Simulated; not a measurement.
## Electronic structure of C3H9MgN (SMILES C[CH](C)[Mg][NH2]) in real space

```xyz
14

C    -0.5207    0.5337    1.6339
C     0.4776    0.3072    0.5000
C     1.3255   -0.9318    0.7815
Mg   -0.4376    0.2650   -1.4026
N    -1.2624    0.2269   -3.1063
H    -0.0181    0.5856    2.6117
H    -1.0879    1.4630    1.5187
H    -1.2501   -0.2810    1.7069
H     1.1554    1.1726    0.4803
H     2.1166   -1.0804    0.0396
H     1.8168   -0.8714    1.7646
H     0.7225   -1.8468    0.7958
H    -0.9231   -0.2498   -3.9290
H    -2.1273    0.6780   -3.3663
```

Geometry: PBE0-D4/def2-TZVP.

Computed with RKS PBE0-D4/def2-TZVPP.

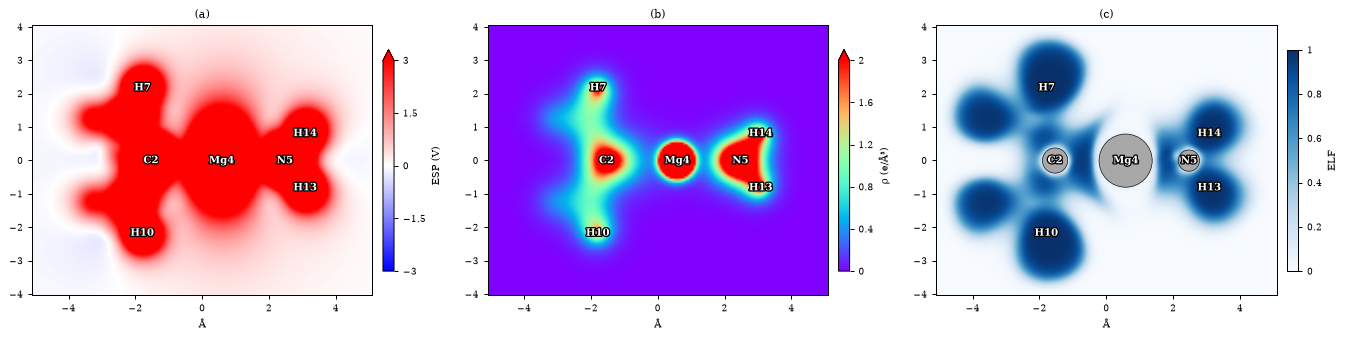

Figure 1. (a) molecular electrostatic potential; (b) electron density; (c) electron localisation function on the plane of atoms H13, N5 and H14. Grey discs cover the atomic cores in the ELF map.

**What do the fields say about this system?**

The plane passes through C, Mg, N and H nuclei.
Mg–N (1.89 Å): ρ at the midpoint is about 0.59 e/Å³; the ELF peaks at about 0.90 in the valence shell of N, 0.7 Å from its nucleus, and falls to about 0.10 next to Mg; an ionic contact with no shared pair.
C–Mg (2.11 Å): the density is about 0.49 e/Å³ at the midpoint; the ELF peaks at about 0.95 in the valence shell of C, 0.8 Å from its nucleus, and is about 0.80 at the midpoint.
N–H (1.01 Å): ρ is about 2.8 e/Å³ halfway; the ELF climbs to about 1 towards the hydrogen, as it does in any bond to H: an ordinary covalent bond to hydrogen.
The potential has no marked negative region in this plane.

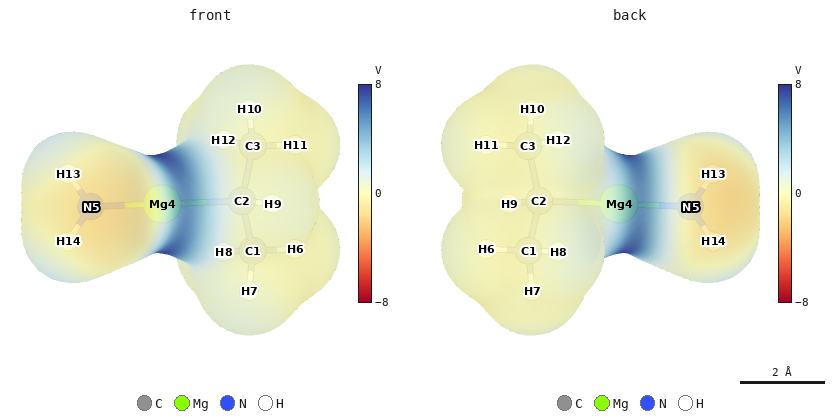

Figure 2. The molecular electrostatic potential painted on the density surface at 0.004 e/bohr³, seen from the front and from behind; the colour scale runs from red (negative) to blue (positive).

**Where is the surface potential most negative and most positive?**

The most negative region (about −1.7 V) lies over N5, the most positive (about +7.4 V) over Mg4. N5 is a likely acceptor of a hydrogen bond.

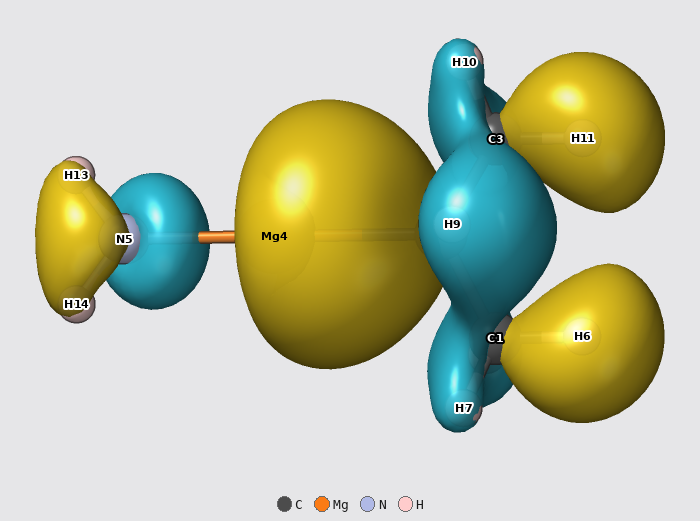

Figure 3. The HOMO−1 at ±0.06 Å⁻³ᐟ² (yellow and cyan are the two phases), seen at a tilt.

**Where does this orbital lie, and at what energy?**

It lies mainly on C2 (about 40 %), Mg4 (about 20 %), C1 (about 5 %) and C3 (about 5 %). Its energy is −6.16 eV.

Cost: a run of the PBE0-D4/def2-TZVPP single point behind this (14 atoms in its input) took 1.4 s of wall time on 4 threads of AMD EPYC 9R45. The command was `dft run in.yaml --threads 4 --pin off --events-out ev --progress --plain --max-ram 10444MiB`. The host was shared with other jobs. The program was a development build.
